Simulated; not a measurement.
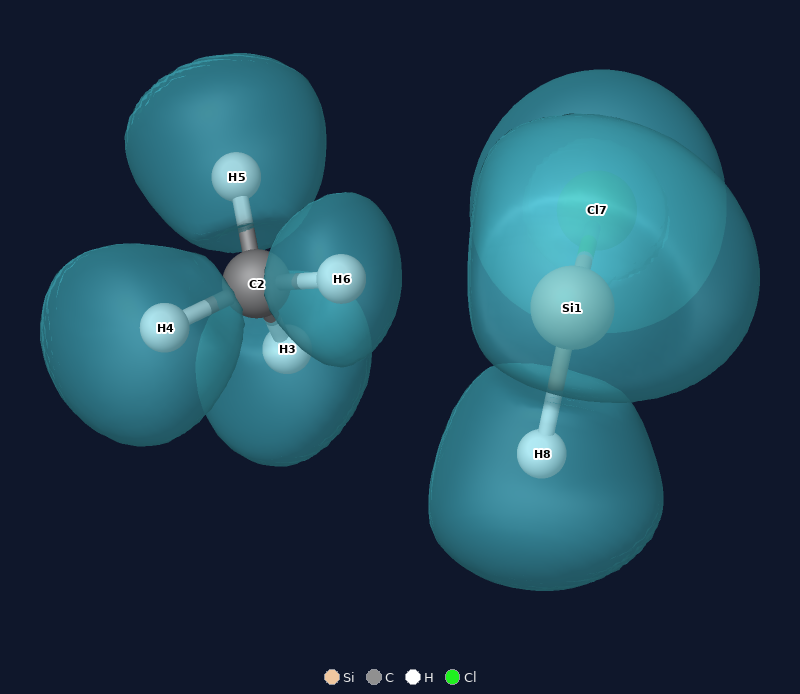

*ClHSi···CH4. Isosurface of the ELF at 0.75 (cyan), seen at a tilt. Core shells and regions of very low density are left out.*

Theory: RKS PBE-D4/def2-SVP.

Input

```
crystal:
  periodic: [false, false, false]
  atoms:
    - { symbol: Si, position_ang: [-0.116338, -0.030861, -0.955144] }
    - { symbol: C, position_ang: [1.395058, -0.005426, 1.719779] }
    - { symbol: H, position_ang: [0.340567, -0.333384, 1.615659] }
    - { symbol: H, position_ang: [1.904709, -0.718488, 2.395651] }
    - { symbol: H, position_ang: [1.413878, 1.015866, 2.141426] }
    - { symbol: H, position_ang: [1.927288, -0.006599, 0.746005] }
    - { symbol: Cl, position_ang: [-1.291273, 1.66423, -0.475116] }
    - { symbol: H, position_ang: [-0.98679, -1.038638, -0.14926] }
basis:
  gaussian: { orbitals: def2-SVP }
hamiltonian:
  xc: pbe
  dispersion: d4
relax:
  f_tol: 0.03
  max_steps: 50
output:
  orbitals: {}
```

Command:

```sh
dft run input.yaml --threads 1 --pin off --max-ram 2048MiB --backend cpu --events-out ev --progress --plain --runs-dir out
```

The fields are those of the run's last geometry, not of the input's.

**What do the ELF domains correspond to?**

The surface consists of five regions around hydrogen nuclei, one region on Cl in which the atom's valence shell and bonds are merged and one lobe on Si, pointing away from the bonds (lone pairs). Along the contacts the grid gives the following. Si1···H6 (2.27 Å): the ELF climbs to about 1 towards the hydrogen, whose own shell it is. Si–Cl (2.12 Å): the ELF peaks at about 0.85 between the atoms (a shared but strongly polarised pair).

The PBE-D4/def2-SVP relaxation behind this (8 atoms in its input) took 18 s of wall time on one thread of Intel Xeon Platinum 8175M (Skylake/Cascade Lake), with a peak memory of 0.15 GiB. The host was shared, so the time is rough. The program was a development build.
